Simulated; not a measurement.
# Zn2F: a trial structure relaxed

Where does Zn2F go from the start given, anti-CaCl2 type (Pnnm, No. 58)?

Method: DFT PBE, scalar-relativistic, plane waves, PAW.

2 further runs of the same task are left out: 2 set aside as unsound or not needed.

## 1. The structure to begin with

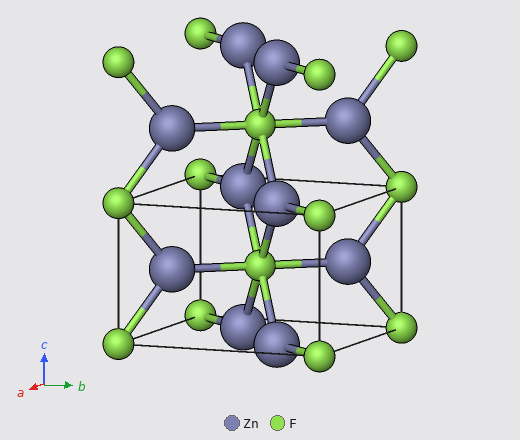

The starting structure, seen slightly off an axis (zinc blue, fluorine green). 1×1×2 cells are drawn. Atoms on the faces are drawn again on the opposite ones.

Structure file:

```
Zn F
1.0
     4.90068    0.00000    0.00000
     0.00000    5.04990    0.00000
     0.00000    0.00000    3.29853
Zn F
4 2
Cartesian
  1.1027 4.1662 1.6493
  3.5530 3.4087 0.0000
  3.7980 0.8837 1.6493
  1.3477 1.6412 0.0000
  2.4503 2.5249 1.6493
  0.0000 0.0000 0.0000
```

## 2. Quick check of gap, pressure and forces

File input.yaml:

```yaml
crystal:
  lattice:
    - [4.9006798264, 0.0, 0.0]
    - [0.0, 5.0498992442, 0.0]
    - [0.0, 0.0, 3.2985344985]
  atoms:
    - { symbol: Zn, position: [0.225, 0.825, 0.5] }
    - { symbol: Zn, position: [0.725, 0.675, 0.0] }
    - { symbol: Zn, position: [0.775, 0.175, 0.5] }
    - { symbol: Zn, position: [0.275, 0.325, 0.0] }
    - { symbol: F, position: [0.5, 0.5, 0.5] }
    - { symbol: F, position: [0.0, 0.0, 0.0] }
basis:
  ecutwfc: 420
kpoints:
  mp_grid: { grid: [4, 4, 6] }
hamiltonian:
  xc: pbe
scf:
  occupations: { method: gaussian, width: 0.1 }
  lower_state_search: "off"
output:
  forces: true
  stress: true
  eigenvalues: true
```

The run is started by

```sh
$ dft run input.yaml --threads 1 --pin off --max-ram 2560MiB --backend cpu --events-out ev --progress --plain --runs-dir out
```

Output, shortened:

```text
[...]
SCF converged after 7 iterations
Free energy (F): -14888.680104 eV
[...]
E sigma→0 (E₀):  -14888.672234 eV
Entropy (-TS):   -0.015740 eV (-2.623 meV/atom)
Fermi energy:    10.166242 eV
[...]
--- Forces (eV/Å), atoms counted from 1 ---
  atom   1  Zn     0.76745883     0.04948260    -0.00000000
  atom   2  Zn     0.76745883    -0.04948260    -0.00000000
  atom   3  Zn    -0.76745883    -0.04948260     0.00000000
  atom   4  Zn    -0.76745883     0.04948260     0.00000000
  atom   5  F      0.00000000     0.00000000    -0.00000000
  atom   6  F      0.00000000    -0.00000000     0.00000000
[...]
--- Stress (GPa, compression-positive) ---
       14.495102       0.000000       0.000000
        0.000000      17.387771       0.000000
        0.000000       0.000000      17.619178
  P = ⅓ Tr σ = 16.5007 GPa (165.007 kbar)
--- Band table (eV; the first three rows and the last of 36) ---
[...]
```

Run time: 7.1 s. Hardware: 1 thread of Arm Neoverse V2, shared host; peak memory 0.36 GiB.

Read-out: pressure 16.5 GPa, largest force 0.77 eV/Å, gap on this mesh none (metal). Stress or forces are large, so a loose relaxation on a coarse mesh comes first.

(Part 1 of 3 ends here.)
